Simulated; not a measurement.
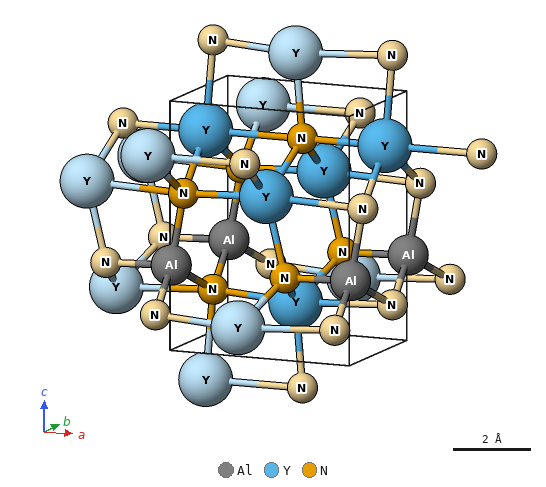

The crystal in a ball-and-stick representation, seen slightly off an axis. The wireframe shows the conventional unit cell. The bonded neighbours beyond the faces are included, in fainter colours.

Y$_{3}$AlN$_{4}$, space group Pm (No. 6), a = 5.091 Å, b = 3.725 Å, c = 6.610 Å, α = 90.00°, β = 90.04°, γ = 90.00°. The structure was taken from a structure type filled with these elements by a generator (whether the compound takes this form wasn't checked). Earlier steps of the study may have refined or changed the cell and positions. It was the input of a calculation with the program.

This one geometry was computed with an electronic-structure code (DFT, plane waves, PAW) at five levels of theory: HSE06, r2SCAN, PBE, PBE with spin-orbit coupling and PBE0. It was relaxed beforehand with r2SCAN.

> Which level gives the highest pressure at this volume, and what does that say about its equilibrium volume?

Highest: PBE (1.4 GPa) and PBE with spin-orbit coupling (1.4 GPa), which points to the largest equilibrium volume. Lowest, with the smallest volume: HSE06 (-1.1 GPa) and PBE0 (-1.0 GPa). Levels within 0.5 GPa of each other can't be told apart.

> How does the band gap change with the level of theory?

PBE with spin-orbit coupling: a gap of 1.81 eV, direct; PBE: a gap of 1.81 eV, direct; r2SCAN: a gap of 2.21 eV, direct; HSE06: a gap of 2.81 eV, direct; PBE0: a gap of 3.50 eV, direct.

> Collect the results in a table.

| level | cutoff (eV) | k-mesh of the run's cell | gap (eV) | pressure (GPa) |
| --- | --- | --- | --- | --- |
| HSE06 | 420 | 4×4×2 | 2.81 | -1.1 |
| r2SCAN | 500 | 6×8×4 | 2.21 | 0.0 |
| PBE | 420 | 6×8×4 | 1.81 | 1.4 |
| PBE with spin-orbit coupling | 420 | 6×8×4 | 1.81 | 1.4 |
| PBE0 | 420 | 4×4×2 | 3.50 | -1.0 |

Gaps are taken on the k-mesh, the band path or extra points of each run.

Timing: 5 timed runs behind this (inputs of 8 atoms) took 14 to 88 s of wall time each (median 71 s), on 4 threads of Arm Neoverse V1. For example: PBE band structure, 14 s; r2SCAN single point, 21 s; HSE06 single point, 82 s; PBE0 single point, 88 s. Launch command: `dft run input.yaml --threads 4 --pin off --max-ram 6451MiB --backend cpu --events-out ev --progress --plain --runs-dir out`. This isn't a like-for-like benchmark. The hosts were shared, and the program was a development build.
